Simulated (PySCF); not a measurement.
**Run report: C$_{2}$H$_{5}$FGeSi, core-level calculation**

- system: C$_{2}$H$_{5}$FGeSi
- method: delta-SCF UKS PBE, pcX-2 on the ionised atom, pcseg-1 elsewhere, spin-free X2C (PySCF 2.14.0)

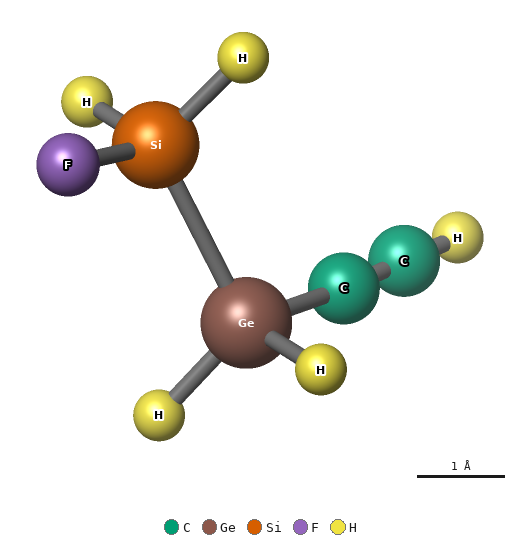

Figure 1. The structure (ball-and-stick view, seen at a tilt). Sticks mark near contacts. Bond lengths as drawn: C–C 1.22 Å, C–Ge 1.90 Å, C–H 1.08 Å, F–Si 1.63 Å, Ge–H 1.54 Å, Ge–Si 2.38 Å and H–Si 1.49 Å.

### Results in brief

| quantity | value |
| --- | --- |
| outcome | converged |
| hardware | 1 CPU thread, shared host |
| wall time | 16 s |
| peak memory | 0.48 GiB |

### The input
```
{"job": {"kind": "xps", "xc": "PBE"}, "charge": 0, "multiplicity": 1}
C      2.556576     1.004706    -0.120653
C      1.669648     0.172673    -0.088546
Ge     0.210697    -1.049579    -0.050037
Si    -1.736505     0.307082    -0.238681
F     -3.060333    -0.646399    -0.232825
H      3.349589     1.731043    -0.149295
H      0.257079    -1.829870     1.273390
H      0.356284    -2.025747    -1.228642
H     -1.832428     1.243194     0.917523
H     -1.716495     1.071930    -1.517916
```

The first line tells a small driver script what to run in PySCF; the rest is the geometry in Å.

Command:
```bash
OMP_NUM_THREADS=1 python <driver script> task.json out
```

### What the program printed
```
ground state, core basis on atom 0 (C), 143 functions
  cycle   1  E = -2562.41961671  |g| = 6.36e-01
  cycle   2  E = -2562.18890880  |g| = 1.26e+00
  cycle   3  E = -2562.50292461  |g| = 1.48e-01
  cycle   4  E = -2562.50596322  |g| = 7.77e-02
  cycle   5  E = -2562.50696891  |g| = 4.74e-02
  cycle   6  E = -2562.50749999  |g| = 1.09e-02
  cycle   7  E = -2562.50753945  |g| = 1.15e-03
  cycle   8  E = -2562.50753690  |g| = 1.86e-04
  E(ground) = -2562.51223562 Eh
hole in C 1s of atom 0
  cycle   1  E = -2551.28825678  |g| = 1.52e+00
  cycle   2  E = -2546.52562777  |g| = 2.81e+00
[... 64 cycles left out ...]
  cycle   1  E = -2536.24501040  |g| = 2.62e+00
  cycle   2  E = -2534.69442059  |g| = 2.60e+00
  cycle   3  E = -2534.18626326  |g| = 1.81e+00
  cycle   4  E = -2537.07696305  |g| = 3.85e-01
  cycle   5  E = -2537.07740216  |g| = 3.84e-01
  cycle   6  E = -2537.12477784  |g| = 2.65e-01
  cycle   7  E = -2537.16020616  |g| = 3.76e-02
  cycle   8  E = -2537.16128105  |g| = 8.11e-03
  cycle   9  E = -2537.16132714  |g| = 1.89e-03
  cycle  10  E = -2537.16133225  |g| = 2.57e-04
  E(ion) = -2537.16416569 Eh   <S^2> = 0.7541   hole on atom = 1.000   binding energy = 691.072 eV
```

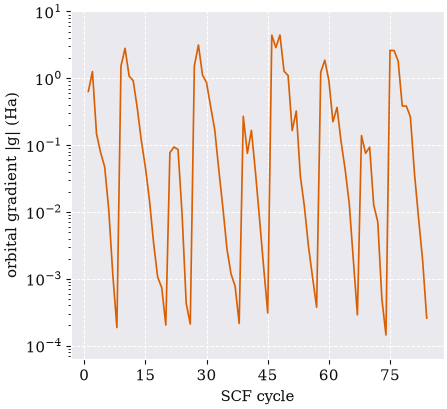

Figure 2. Convergence of the self-consistent field: orbital gradient |g| against the SCF cycle. All cycles printed in the log are drawn one after another.

Hardware: one thread of Arm Neoverse V1. The machine was shared with other jobs.
